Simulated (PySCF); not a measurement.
## Run report: C₅H₁₀Ge, NMR shielding calculation

The run: NMR shielding calculation of C₅H₁₀Ge, SMILES [GeH3][CH]1CC=CC1. Method and program: GIAO BLYP/pcSseg-1 NMR shielding, non-relativistic, IEF-PCM cyclohexane (PySCF 2.14.0).

The geometry comes from this level: GFN1-xTB. Figures and captions count atoms from 1; the log counts them from 0 in places.

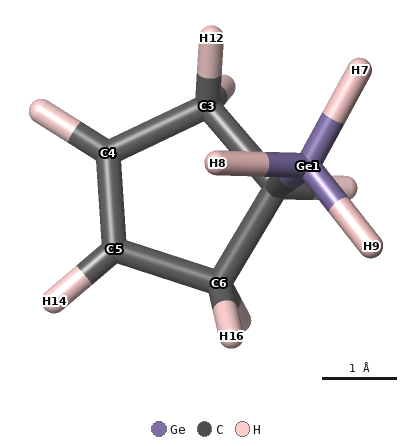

Fig. 1: The input geometry (stick view, seen at a tilt; atoms are numbered from 1 in the order of the input). Sticks mark near contacts. Bond lengths as drawn: C–C 1.33 to 1.54 Å, C–Ge 1.98 Å, C–H 1.08 to 1.10 Å and Ge–H 1.49 Å.

Input
```
{"job": {"xc": "BLYP", "basis": "pcSseg-1", "solvent": "cyclohexane", "kind": "nmr", "pop": false}, "charge": 0, "multiplicity": 1}
Ge    -2.018833    -0.256189    -0.141294
C     -0.302779     0.175155     0.739635
C      0.417300     1.322148    -0.002155
C      1.386361     0.594277    -0.888043
C      1.523961    -0.676179    -0.531993
C      0.669704    -1.021208     0.653194
H     -2.953354     0.910091    -0.122547
H     -1.823617    -0.631320    -1.573309
H     -2.699202    -1.410834     0.520372
H     -0.482777     0.449133     1.788470
H      0.960504     1.976796     0.689080
H     -0.270917     1.956529    -0.580638
H      1.934786     1.107359    -1.667819
H      2.206411    -1.396271    -0.965415
H      1.291563    -1.106972     1.551713
H      0.153291    -1.983571     0.519337
```

The first line tells a small driver script what to run in PySCF; the rest is the geometry in Å.

Hardware: 1 CPU thread, shared host.

Command:
```bash
OMP_NUM_THREADS=1 python <driver script> task.json out
```

Output
```
coarse grid: 58040 points
cycle   1  E = -2273.0706958805  dE = -1.430e-01  |g| = 1.221e+00  |ddm| = 3.734e+00
cycle   2  E = -2272.8254959176  dE =  2.452e-01  |g| = 1.631e+00  |ddm| = 1.859e+00
cycle   3  E = -2273.2047994286  dE = -3.793e-01  |g| = 2.673e-01  |ddm| = 1.495e+00
cycle   4  E = -2273.2220924222  dE = -1.729e-02  |g| = 9.096e-02  |ddm| = 3.406e-01
cycle   5  E = -2273.2236017035  dE = -1.509e-03  |g| = 2.154e-02  |ddm| = 9.832e-02
cycle   6  E = -2273.2237185151  dE = -1.168e-04  |g| = 5.510e-03  |ddm| = 2.774e-02
cycle   7  E = -2273.2237248005  dE = -6.285e-06  |g| = 1.252e-03  |ddm| = 5.320e-03
final grid: 122800 points
cycle   8  E = -2273.2237759775  dE =  2.678e-07  |g| = 1.942e-03  |ddm| = 4.484e-03
cycle   9  E = -2273.2237747615  dE =  1.216e-06  |g| = 3.204e-03  |ddm| = 4.153e-03
cycle  10  E = -2273.2237767575  dE = -1.996e-06  |g| = 3.289e-04  |ddm| = 2.412e-03
cycle  11  E = -2273.2237767848  dE = -2.733e-08  |g| = 1.145e-04  |ddm| = 3.814e-04
cycle  12  E = -2273.2237767881  dE = -3.319e-09  |g| = 1.641e-05  |ddm| = 1.119e-04
cycle  13  E = -2273.2237767882  dE = -5.548e-11  |g| = 3.377e-06  |ddm| = 1.793e-05
```

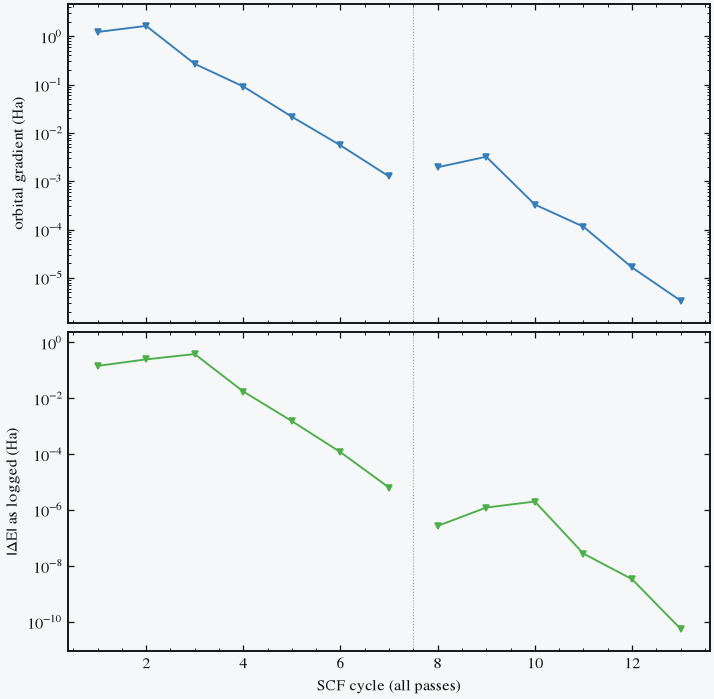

Fig. 2: Convergence of the self-consistent field: orbital gradient and size of the energy change against the SCF cycle. The dotted line marks the change from a coarse to the final integration grid. The first 7 cycles use a coarse grid, the final grid takes over at cycle 8, and the field converges after 13 cycles in all.

```
converged SCF energy = -2273.2237767882

GIAO shielding tensors (ppm)
atom      isotropic    diamagn.    paramagn.     s11        s22        s33       span
  0 Ge    1477.362    2754.925   -1277.564   1359.693   1433.322   1639.070    279.378
  1 C      150.081     247.195     -97.114    126.613    158.543    165.086     38.473
  2 C      133.118     247.599    -114.482    111.540    134.872    152.941     41.401
  3 C       40.030     253.017    -212.987    -62.704     51.003    131.789    194.493
  4 C       40.012     253.029    -213.017    -62.755     50.987    131.806    194.560
  5 C      133.093     247.604    -114.511    111.512    134.850    152.916     41.403
  6 H       28.478      29.711      -1.233     21.719     23.352     40.364     18.645
  7 H       28.525      29.877      -1.352     21.636     24.958     38.981     17.345
  8 H       28.482      29.713      -1.231     21.722     23.358     40.365     18.643
  9 H       29.378      31.144      -1.766     25.970     26.942     35.221      9.251
 10 H       28.686      29.626      -0.940     24.364     26.565     35.128     10.764
 11 H       29.067      30.780      -1.714     24.290     28.957     33.953      9.663
 12 H       25.789      30.790      -5.001     24.330     25.702     27.337      3.007
 13 H       25.788      30.791      -5.002     24.325     25.706     27.334      3.009
 14 H       28.685      29.626      -0.941     24.361     26.569     35.124     10.762
 15 H       29.066      30.785      -1.719     24.287     28.964     33.948      9.662
```

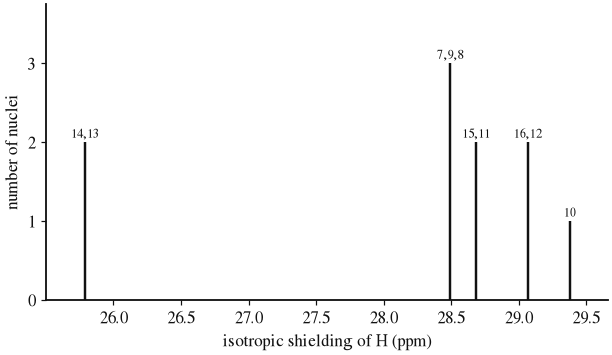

Fig. 3: Isotropic shieldings of the hydrogen nuclei in this fixed geometry, labelled by atom number; shielding grows to the right, so chemical shift grows to the left. The least shielded is H14 (25.8 ppm), the most shielded H10 (29.4 ppm).

Results in brief

| quantity | value |
| --- | --- |
| outcome | converged |
| total energy | −2273.223777 hartree |
| HOMO | −5.61 eV |
| LUMO | −0.31 eV |
| dipole moment | 1.06 D |
| isotropic shielding, Ge | 1477.4 ppm |
| isotropic shielding, C | 40.0 to 150.1 ppm |
| isotropic shielding, H | 25.8 to 29.4 ppm |
| wall time | 11 s |
| peak memory | 1 GiB |

Spin–orbit coupling is left out, which matters for the heavy atoms.

Hardware: one thread of AMD EPYC 9B45. The machine was shared with other jobs.
